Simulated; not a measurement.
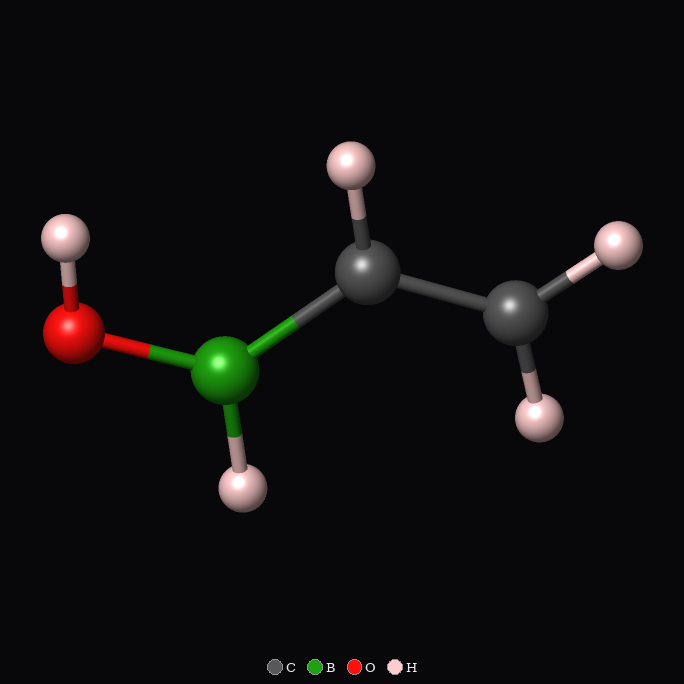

Computed geometry: PBE-D4/def2-SVP optimisation. No frequency run is at hand to confirm it as a minimum.

**Which formula does it have?**

C₂H₅BO, 9 atoms: 2 carbon, 5 hydrogen, 1 boron and 1 oxygen.

**Give the symmetry (Schoenflies symbol).**

Cs.

**How many sets of symmetry-equivalent atoms are there?**

9: 1 C, 1 C, 1 B, 1 O, 1 H, 1 H, 1 H, 1 H, 1 H.

The run behind this (9 atoms in its input) took 31 s of wall time on 2 threads of Arm Neoverse V1. The host was shared, so the time is rough. The program was a development build.
